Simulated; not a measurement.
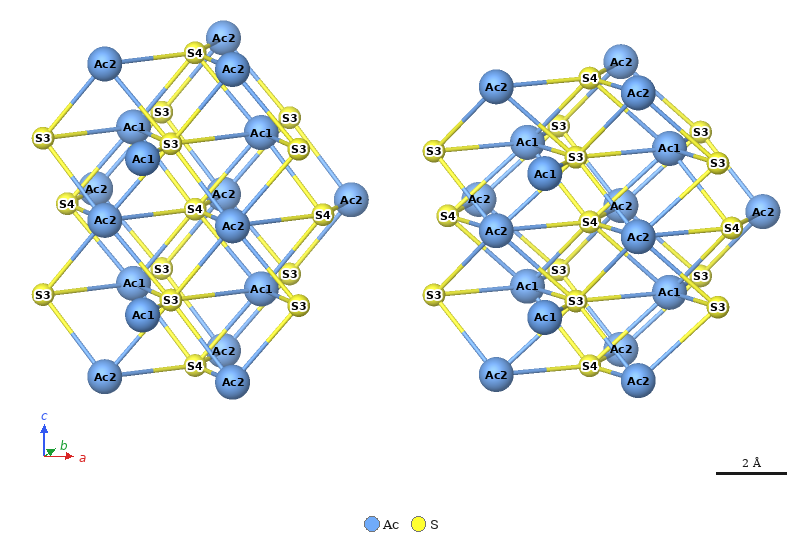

Two geometries of a crystal of AcS (built on the CrB type) (coarse preliminary run), drawn at one scale. One is the start of a relaxation, the other its converged end. Style: ball-and-stick. Shown: the atoms within 5.8 Å of the atom that moves most (axes of the conventional cell (2 times the calculation's cell)), slightly off an axis. Lengths and directions refer to the drawn axes.

Theory: DFT PBEsol, scalar-relativistic, plane waves, PAW. Set-up: plane-wave cutoff 600 eV; k-point mesh 6 × 6 × 4; occupations gaussian; smearing width 0.05 eV; no spin polarisation; cell relaxed at fixed volume; force threshold 0.04 eV/Å; at most 40 steps.

Question: Which one is relaxed?

Answer: The left one is the relaxed one. After 5 accepted moves (6 points after the start) the energy has fallen by 607 meV per atom. The largest force component goes from 3.4 to 0.0012 eV/Å. Pressure: 3.16 GPa at the start and 3.16 GPa at the end. The SCF was repeated once at an unchanged geometry on a basis and grid sized afresh for the cell, which shifted the energy by less than 0.05 meV per atom at most. The largest moves relative to the cell, 0.53 Å, are those of S3 and S4. S4 goes along +b. Largest moves by element: S 0.53 Å, Ac 0.16 Å. The drawn cell changes at constant volume: a 4.259 → 3.834 Å (−10.0 %), b 11.256 → 11.503 Å (+2.2 %), c 4.197 → 4.562 Å (+8.7 %). Some distances before and after: S3–S4 2.546 → 3.415 Å, Ac1–S3 3.273 → 2.973 Å, Ac1–S3 (another image) 3.175 → 3.376 Å, Ac1–S4 3.127 → 2.989 Å. The space group stays Cmcm (No. 63).

Limits of the set-up: the k-point mesh is coarse for a cell with partly filled bands.

Run time: the PBEsol fixed-volume relaxation behind this (4 atoms in its input) took 43 s of wall time on 4 threads (processor not recorded). The program was a development build.
